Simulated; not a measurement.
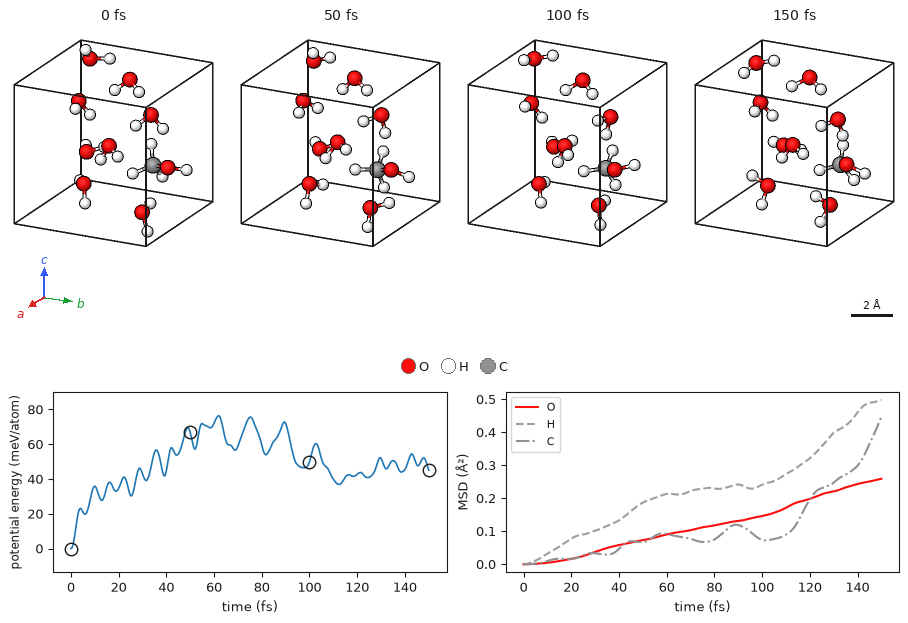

A Born-Oppenheimer molecular dynamics run of a periodic cell with 8 H2O + 1 CH3OH at 0.733 g/cm³, 150 fs long. Frames and the history of the run. Style: ball-and-stick. Shown: the simulation cell, from a free direction. Atoms that leave the cell re-enter on the other side.

Method: DFT PBE-D3(BJ), scalar-relativistic, plane waves, PAW. Set-up: plane-wave cutoff 420 eV; k-point mesh 1 × 1 × 1; Fermi-Dirac smearing 0.05 eV; low-accuracy preset; Langevin thermostat (NVT); set temperature 500 K; time step 0.5 fs; H given the mass 2.014 u; friction 0.02 per fs.

The input:
```yaml
accuracy: low
crystal:
  lattice:
    - [7.362533, 0.0, 0.0]
    - [0.0, 7.362533, 0.0]
    - [0.0, 0.0, 7.362533]
  atoms:
    - { symbol: O, position: [0.12361567, 0.1033681, 0.25045825] }
    - { symbol: H, position: [0.09675776, 0.22397943, 0.29621157] }
    - { symbol: H, position: [0.00562344, 0.0373271, 0.25142773] }
    - { symbol: O, position: [0.88256023, 0.42855479, 0.91487242] }
    - { symbol: H, position: [1.0119619, 0.46876702, 0.90594571] }
    - { symbol: H, position: [0.82831369, 0.48590691, 0.80716564] }
    - { symbol: O, position: [0.76115188, 0.59657896, 0.57906149] }
    - { symbol: H, position: [0.83523022, 0.70005271, 0.54242565] }
    - { symbol: H, position: [0.74534306, 0.52544945, 0.46467604] }
    - { symbol: O, position: [0.45195832, 0.75847422, 0.72853268] }
    - { symbol: H, position: [0.56226679, 0.69897104, 0.67682084] }
    - { symbol: H, position: [0.40208546, 0.82440756, 0.62348055] }
    - { symbol: O, position: [0.99322186, 0.06307412, 0.87180638] }
    - { symbol: H, position: [1.08537365, 0.07639914, 0.96656408] }
    - { symbol: H, position: [0.93655608, 0.18507112, 0.8739903] }
    - { symbol: O, position: [0.73535671, 0.39139566, 0.26571149] }
    - { symbol: H, position: [0.63157914, 0.31146911, 0.24344573] }
    - { symbol: H, position: [0.78022495, 0.42451283, 0.14319733] }
    - { symbol: O, position: [0.24112622, 0.49150637, 0.87166355] }
    - { symbol: H, position: [0.3118709, 0.59668252, 0.82157655] }
    - { symbol: H, position: [0.27152956, 0.39216714, 0.78969854] }
    - { symbol: O, position: [0.83556142, 0.88494313, 0.17132802] }
    - { symbol: H, position: [0.70492155, 0.8814744, 0.19371049] }
    - { symbol: H, position: [0.85133892, 0.93484147, 0.04645398] }
    - { symbol: C, position: [0.29019349, 0.6916893, 0.30315318] }
    - { symbol: O, position: [0.39043842, 0.85419661, 0.3450627] }
    - { symbol: H, position: [0.38645848, 0.58688933, 0.25745255] }
    - { symbol: H, position: [0.30740948, 0.95578821, 0.3175644] }
    - { symbol: H, position: [0.21614833, 0.64097314, 0.424353] }
    - { symbol: H, position: [0.19087313, 0.71317342, 0.19335116] }
basis:
  ecutwfc: 420.0
kpoints:
  mp_grid: { grid: [1, 1, 1] }
hamiltonian:
  xc: pbe
  dispersion: d3bj
scf:
  occupations: { method: fermi_dirac, width: 0.05 }
  lower_state_search: "off"
md:
  timestep: 0.5
  n_steps: 300
  ensemble: nvt_langevin
  temperature: 500.0
  initial_velocities: maxwell_boltzmann
  seed: 858737
  friction: 0.02
  masses: [{ species: H, mass: 2.014 }]
```

Launched with:
```bash
dft run input.yaml --threads 1 --pin off --max-ram 3072MiB --backend cpu --events-out ev --progress --plain --runs-dir out
```

> Describe the run.

The mean temperature in the second half is 474 K (standard deviation 91 K). The potential energy in the second half lies on average 51.1 meV per atom above the first frame. Root-mean-square distances from the starting positions over the second half, with the common drift of all atoms taken out: H 0.57 Å, O 0.43 Å, C 0.42 Å. The heavy atoms stay within a fraction of a molecule's size of their starting places; so short a run doesn't tell a liquid from a solid.

Limits of the set-up: the program's low-accuracy preset was used; masses were changed (H 2.014 u), which shifts the vibrations; the periodic images lie only 7.4 Å apart, so the values are limited by the cell's size.

Cost: the PBE-D3(BJ) dynamics run behind this (30 atoms in its input) took 9.9 min (wall time) on one thread of Arm Neoverse V1. The host was shared with other jobs. The program was a development build.
